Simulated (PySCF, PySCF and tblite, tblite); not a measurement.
**C6H11NO: a path driven as rotation about a bond, and NMR exchange**

Aim: the barrier and rate of rotation about a bond in C6H11NO (`CC(=O)/C=C/N(C)C`), and what it does to NMR lines.

Computed with tblite 0.8.0 (tight binding) and PySCF 2.14.0 (DFT, with response routines of our own); each step states its level. Atoms count from 0 throughout.

## 1. The starting structure

19 atoms, charge 0, multiplicity 1; geometry from: force field or distance geometry start.

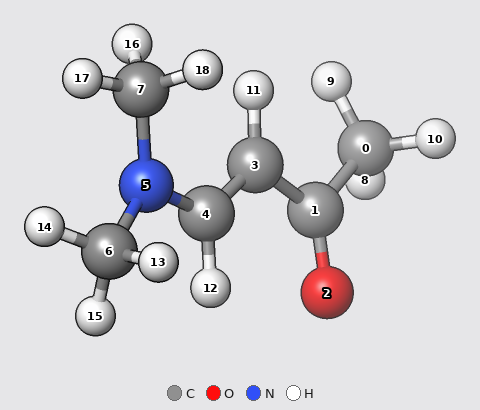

The starting geometry (carbon grey, oxygen red, nitrogen blue, hydrogen white), atoms numbered.

## 2. GFN2-xTB relaxation, start minimum

Job settings and geometry (Å):

```
{"job": {"xc": "GFN2-xTB", "basis": "xTB", "kind": "relax"}, "charge": 0, "multiplicity": 1}
C      3.436600    -0.022000     0.587100
C      2.268100    -0.116800    -0.382600
O      2.467400    -0.312300    -1.569900
C      0.904800    -0.008700     0.199000
C     -0.174400    -0.039900    -0.577500
N     -1.522800     0.051600    -0.242500
C     -2.548900    -0.187200    -1.256200
C     -1.976800    -0.052200     1.146900
H      4.229400     0.571000     0.130900
H      3.125400     0.478900     1.518300
H      3.793300    -1.023600     0.817100
H      0.823800     0.079500     1.282300
H     -0.035100    -0.127700    -1.653200
H     -2.730000    -1.265600    -1.356000
H     -3.492800     0.311300    -0.980200
H     -2.250600     0.207100    -2.216100
H     -1.426900     0.626300     1.800700
H     -3.043000     0.204100     1.232400
H     -1.857400    -1.079000     1.512300
```

On the command line:

```console
$ OMP_NUM_THREADS=1 python ens_run.py task.json out
```

One launch serves the whole session.

Log:

```text
step      E/eV     max force
  0    -691.60093    2.519
  1    -691.65393    1.429
  2    -691.68271    0.464
  3    -691.69986    0.440
  4    -691.71323    0.483
  5    -691.72173    0.276
  6    -691.72796    0.215
  7    -691.73504    0.323
  8    -691.73918    0.207
  9    -691.74250    0.132
 10    -691.74569    0.155
 11    -691.74861    0.201
 12    -691.75057    0.117
 13    -691.75192    0.079
 14    -691.75332    0.104
 15    -691.75488    0.147
 16    -691.75610    0.098
 17    -691.75685    0.060
 18    -691.75745    0.065
 19    -691.75816    0.114
 20    -691.75894    0.110
 21    -691.75964    0.057
 22    -691.76026    0.057
 23    -691.76094    0.084
 24    -691.76171    0.108
 25    -691.76241    0.080
 26    -691.76298    0.057
 27    -691.76361    0.071
 28    -691.76456    0.134
 29    -691.76596    0.171
 30    -691.76781    0.151
 31    -691.77004    0.114
 32    -691.77245    0.114
 33    -691.77469    0.124
 34    -691.77620    0.105
 35    -691.77708    0.086
 36    -691.77788    0.177
 37    -691.77874    0.126
 38    -691.77961    0.089
 39    -691.78036    0.048
 40    -691.78067    0.041
 41    -691.78114    0.043
 42    -691.78143    0.043
 43    -691.78173    0.041
 44    -691.78202    0.038
 45    -691.78234    0.043
 46    -691.78265    0.044
 47    -691.78295    0.042
 48    -691.78327    0.052
 49    -691.78370    0.064
 50    -691.78428    0.064
 51    -691.78503    0.069
 52    -691.78588    0.066
 53    -691.78675    0.066
 54    -691.78764    0.068
 55    -691.78850    0.071
 56    -691.78897    0.075
 57    -691.78933    0.049
 58    -691.78959    0.034
 59    -691.78973    0.031
 60    -691.78985    0.026
 61    -691.78997    0.024
 62    -691.79007    0.025
 63    -691.79015    0.022
 64    -691.79025    0.024
 65    -691.79038    0.028
 66    -691.79052    0.027
 67    -691.79064    0.026
 68    -691.79074    0.025
 69    -691.79086    0.027
 70    -691.79101    0.025
 71    -691.79114    0.027
 72    -691.79122    0.026
 73    -691.79129    0.026
 74    -691.79136    0.024
 75    -691.79147    0.022
 76    -691.79159    0.024
 77    -691.79170    0.022
 78    -691.79179    0.025
 79    -691.79190    0.029
 80    -691.79203    0.034
 81    -691.79217    0.036
 82    -691.79229    0.033
 83    -691.79241    0.027
 84    -691.79253    0.027
 85    -691.79265    0.028
 86    -691.79276    0.026
 87    -691.79286    0.023
 88    -691.79295    0.021
 89    -691.79301    0.019
 90    -691.79306    0.014
 91    -691.79310    0.015
 92    -691.79314    0.015
 93    -691.79318    0.014
 94    -691.79323    0.016
 95    -691.79328    0.017
 96    -691.79336    0.017
 97    -691.79347    0.024
 98    -691.79363    0.028
 99    -691.79381    0.031
100    -691.79387    0.042
101    -691.79399    0.022
102    -691.79404    0.020
103    -691.79416    0.017
104    -691.79421    0.018
105    -691.79427    0.014
106    -691.79429    0.012
107    -691.79432    0.011
108    -691.79435    0.013
109    -691.79438    0.012
110    -691.79440    0.009
111    -691.79442    0.012
112    -691.79445    0.013
113    -691.79449    0.019
114    -691.79454    0.022
115    -691.79458    0.019
116    -691.79461    0.010
117    -691.79463    0.011
118    -691.79466    0.015
119    -691.79469    0.021
120    -691.79472    0.019
121    -691.79474    0.010
122    -691.79476    0.010
123    -691.79477    0.010
124    -691.79478    0.014
125    -691.79480    0.012
126    -691.79481    0.008
127    -691.79482    0.008
128    -691.79483    0.005
129    -691.79483    0.004
130    -691.79483    0.004
131    -691.79484    0.002
```

The energy fell by 0.194 eV, and the atoms moved 0.28 Å (root mean square).

## 3. Relaxed scan, rotation

Job settings and geometry (Å):

```
{"job": {"xc": "GFN2-xTB", "basis": "xTB", "coordinate": [["t", [0, 1, 3, 4], 0.25], ["t", [0, 1, 3, 11], 0.25], ["t", [2, 1, 3, 4], 0.25], ["t", [2, 1, 3, 11], 0.25]], "kind": "drive"}, "charge": 0, "multiplicity": 1}
C      3.350917    -0.008098     0.603682
C      2.208426     0.039787    -0.393375
O      2.410711     0.129208    -1.593402
C      0.889174    -0.034548     0.196295
C     -0.200383    -0.017048    -0.606561
N     -1.496318    -0.034710    -0.252897
C     -2.534022    -0.216644    -1.233338
C     -1.893512    -0.145918     1.128012
H      4.301862     0.044623     0.080808
H      3.271250     0.828053     1.295606
H      3.302326    -0.932080     1.176439
H      0.823232    -0.111827     1.269136
H     -0.010951     0.043708    -1.671345
H     -2.972146    -1.218240    -1.162628
H     -3.329010     0.517791    -1.080205
H     -2.127117    -0.085984    -2.233222
H     -1.276641     0.507237     1.743748
H     -2.933324     0.161728     1.228478
H     -1.794279    -1.172359     1.497306
```

Log:

```text
point  coordinate     E/eV
  0     15.000     -691.76792
  1     29.500     -691.69214
  2     44.300     -691.58031
  3     59.400     -691.45887
  4     74.800     -691.36340
  5     90.400     -691.32459
  6    105.900     -691.35572
  7    121.200     -691.43761
  8    136.200     -691.53032
  9    151.100     -691.62009
 10    165.800     -691.68254
 11    180.400     -691.70386
```

Hardware: 1 thread of AMD EPYC 7B13, shared host.

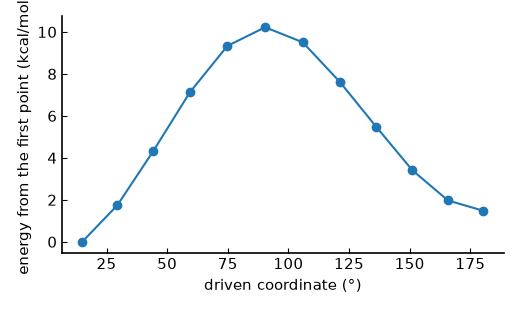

Energy along the scan.

## 4. Nudged elastic band, leg 1

Changed since step 3:

```diff
@@ -1,2 +1,2 @@
-{"job": {"xc": "GFN2-xTB", "basis": "xTB", "coordinate": [["t", [0, 1, 3, 4], 0.25], ["t", [0, 1, 3, 11], 0.25], ["t", [2, 1, 3, 4], 0.25], ["t", [2, 1, 3, 11], 0.25]], "kind": "drive"}, "charge": 0, "multiplicity": 1}
+{"job": {"xc": "GFN2-xTB", "basis": "xTB", "kind": "neb"}, "charge": 0, "multiplicity": 1}
 C      3.350917    -0.008098     0.603682
```

Log:

```text
image   E - E0 / eV
  0       0.0000
  1       0.0806
  2       0.2885
  3       0.4680
  4       0.2576
  5       0.1428
  6       0.0891
```

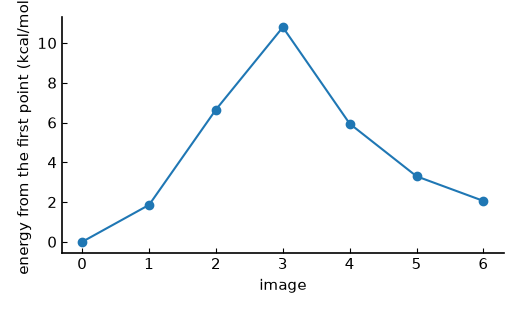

Energy along the band.

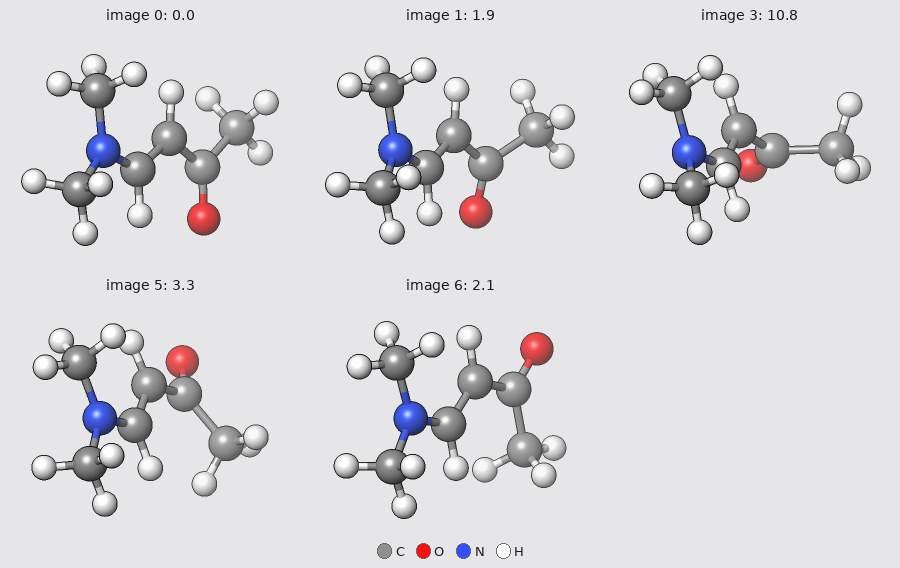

Images along the band, with energies in kcal/mol.

## 5. Saddle search, leg 1

Job settings and geometry (Å):

```
{"job": {"xc": "GFN2-xTB", "basis": "xTB", "kind": "saddle"}, "charge": 0, "multiplicity": 1}
C      3.073866    -0.470668     0.143372
C      2.261681     0.795835    -0.009370
O      2.745420     1.836562    -0.378833
C      0.831024     0.649940     0.376414
C     -0.105855     0.238633    -0.481349
N     -1.459194     0.173461    -0.269204
C     -2.246547    -0.683772    -1.119903
C     -1.967913     0.354437     1.067215
H      4.077445    -0.332420    -0.250354
H      3.130881    -0.724319     1.200924
H      2.575961    -1.288923    -0.370652
H      0.605205     0.960912     1.384271
H      0.186222    -0.035314    -1.487403
H     -2.265362    -1.723234    -0.764743
H     -3.272912    -0.315015    -1.153497
H     -1.844204    -0.669441    -2.131084
H     -1.589415     1.290067     1.476502
H     -3.054754     0.409514     1.029671
H     -1.681548    -0.466255     1.738024
```

Log:

```text
step      E/eV     max force
  0    -691.32684   0.0310
  1    -691.32591   0.1295
  2    -691.32645   0.0477
  3    -691.32636   0.0230
  4    -691.32647   0.0837
  5    -691.32657   0.0090
  6    -691.32674   0.0141
  7    -691.32680   0.0269
  8    -691.32683   0.0000
lowest wavenumbers (cm-1): -156.4 84.5 93.9 111.7 127.6 170.6
```

Point group C1; 1 imaginary mode, 156i cm⁻¹, carried by O2, H11, C0, C4. Steps downhill from it reached both ends.

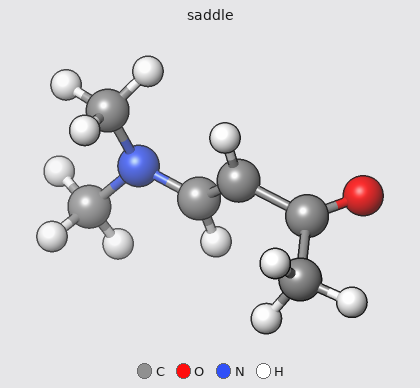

The saddle point.

## 6. Shieldings, start: PBE0/pcSseg-1 in acetone

Job settings and geometry (Å):

```
{"job": {"kind": "nmr", "xc": "PBE0", "basis": "pcSseg-1", "solvent": "acetone", "pop": false}, "charge": 0, "multiplicity": 1}
C      3.350917    -0.008098     0.603682
C      2.208426     0.039787    -0.393375
O      2.410711     0.129208    -1.593402
C      0.889174    -0.034548     0.196295
C     -0.200383    -0.017048    -0.606561
N     -1.496318    -0.034710    -0.252897
C     -2.534022    -0.216644    -1.233338
C     -1.893512    -0.145918     1.128012
H      4.301862     0.044623     0.080808
H      3.271250     0.828053     1.295606
H      3.302326    -0.932080     1.176439
H      0.823232    -0.111827     1.269136
H     -0.010951     0.043708    -1.671345
H     -2.972146    -1.218240    -1.162628
H     -3.329010     0.517791    -1.080205
H     -2.127117    -0.085984    -2.233222
H     -1.276641     0.507237     1.743748
H     -2.933324     0.161728     1.228478
H     -1.794279    -1.172359     1.497306
```

Log:

```text
coarse grid: 15488 points
cycle   1  E = -364.5716946677  dE =  1.110e+00  |g| = 8.129e-01  |ddm| = 3.803e+00
cycle   2  E = -364.2713710489  dE =  3.003e-01  |g| = 1.474e+00  |ddm| = 2.980e+00
cycle   3  E = -364.6998649595  dE = -4.285e-01  |g| = 1.694e-01  |ddm| = 2.317e+00
cycle   4  E = -364.7062138648  dE = -6.349e-03  |g| = 5.132e-02  |ddm| = 1.865e-01
cycle   5  E = -364.7067714801  dE = -5.576e-04  |g| = 1.806e-02  |ddm| = 5.145e-02
cycle   6  E = -364.7068392320  dE = -6.775e-05  |g| = 5.822e-03  |ddm| = 1.758e-02
cycle   7  E = -364.7068462023  dE = -6.970e-06  |g| = 2.012e-03  |ddm| = 5.620e-03
final grid: 148544 points
cycle   8  E = -364.7630829651  dE = -3.310e-05  |g| = 1.305e-02  |ddm| = 3.808e-02
cycle   9  E = -364.7630202461  dE =  6.272e-05  |g| = 2.239e-02  |ddm| = 3.248e-02
cycle  10  E = -364.7631186395  dE = -9.839e-05  |g| = 2.431e-03  |ddm| = 2.275e-02
cycle  11  E = -364.7631198462  dE = -1.207e-06  |g| = 1.825e-04  |ddm| = 2.187e-03
cycle  12  E = -364.7631198492  dE = -2.966e-09  |g| = 1.707e-04  |ddm| = 2.994e-04
cycle  13  E = -364.7631198553  dE = -6.097e-09  |g| = 3.721e-05  |ddm| = 1.327e-04
cycle  14  E = -364.7631198555  dE = -2.680e-10  |g| = 1.397e-05  |ddm| = 4.340e-05
converged SCF energy = -364.7631198555

GIAO shielding tensors (ppm)
atom      isotropic    diamagn.    paramagn.     s11        s22        s33       span
  0 C      154.472     250.975     -96.503    129.264    141.902    192.249     62.985
  1 C      -11.754     246.451    -258.205    -88.480    -53.477    106.695    195.175
  2 O     -147.025     406.512    -553.537   -554.501   -250.284    363.709    918.211
  3 C       89.795     262.151    -172.356     12.788    105.373    151.225    138.437
  4 C       30.191     257.313    -227.122    -64.460     28.444    126.588    191.048
  5 N      157.830     332.461    -174.631     79.550    195.754    198.186    118.636
  6 C      140.896     244.247    -103.352    108.232    127.587    186.868     78.637
  7 C      149.846     248.477     -98.631    128.084    135.766    185.689     57.605
  8 H       30.215      27.277       2.938     26.934     28.531     35.181      8.247
  9 H       29.236      29.229       0.007     25.849     29.032     32.827      6.978
 10 H       29.218      29.198       0.019     25.833     29.077     32.743      6.910
 11 H       26.505      37.621     -11.116     22.632     23.954     32.928     10.297
 12 H       24.039      35.137     -11.098     20.889     22.500     28.728      7.839
 13 H       28.377      28.263       0.114     24.520     25.870     34.742     10.222
 14 H       28.451      28.312       0.139     24.399     26.249     34.705     10.306
 15 H       28.484      29.477      -0.993     24.221     27.332     33.899      9.678
 16 H       28.615      32.146      -3.531     24.305     27.601     33.937      9.632
 17 H       28.825      29.883      -1.058     24.221     27.735     34.520     10.299
 18 H       28.861      30.905      -2.044     25.388     26.036     35.159      9.770
```

It took 24 s on 1 thread of AMD EPYC 7B13, shared host; peak memory 0.98 GiB.

This run: HOMO -6.00 eV, LUMO -0.63 eV; dipole 7.05 D.

(Part 1 of 2 ends here.)
